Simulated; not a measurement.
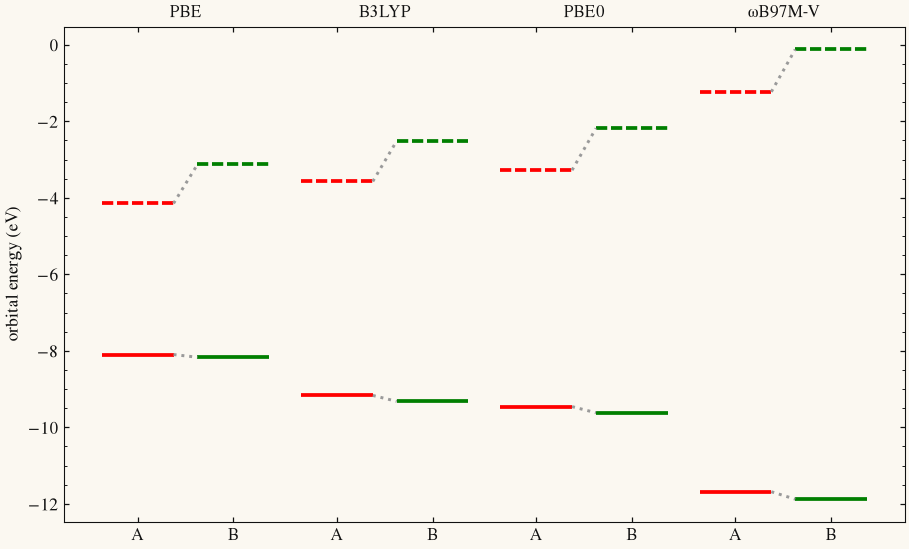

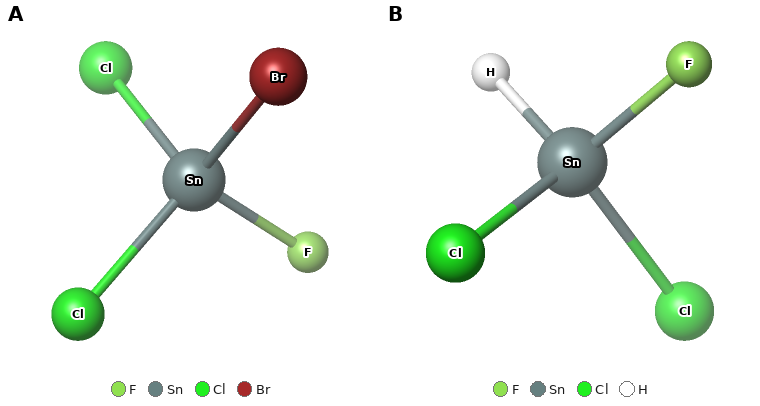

One change: A, SnBrCl₂F (SMILES [F][Sn]([Cl])([Cl])[Br]), becomes B, SnHCl₂F (SMILES [F][SnH]([Cl])[Cl]). Br on Sn is replaced by H. HOMO (solid) and LUMO (dashed) computed in def2-TZVPP at PBE0-D4/def2-TZVP geometries, both minima by their frequencies, gas phase.

> What does the change do to HOMO and LUMO?

PBE: the HOMO falls by 0.07 eV, the LUMO rises by 1.02 eV, and the separation goes from 3.95 to 5.04 eV. B3LYP: the HOMO falls by 0.15 eV, the LUMO rises by 1.06 eV, and the separation goes from 5.59 to 6.81 eV. PBE0: the HOMO falls by 0.16 eV, the LUMO rises by 1.09 eV, and the separation goes from 6.18 to 7.44 eV. ωB97M-V: the HOMO falls by 0.19 eV, the LUMO rises by 1.11 eV, and the separation goes from 10.45 to 11.76 eV.

> Do the functionals agree on the effect?

They agree on the direction for both levels; the HOMO shift lies between −0.19 and −0.07 eV and the LUMO shift between 1.02 and 1.11 eV, while the separations themselves differ by up to 6.7 eV between functionals.

Note: core potentials past krypton; spin-orbit coupling is left out, and with Sn it can shift these values.
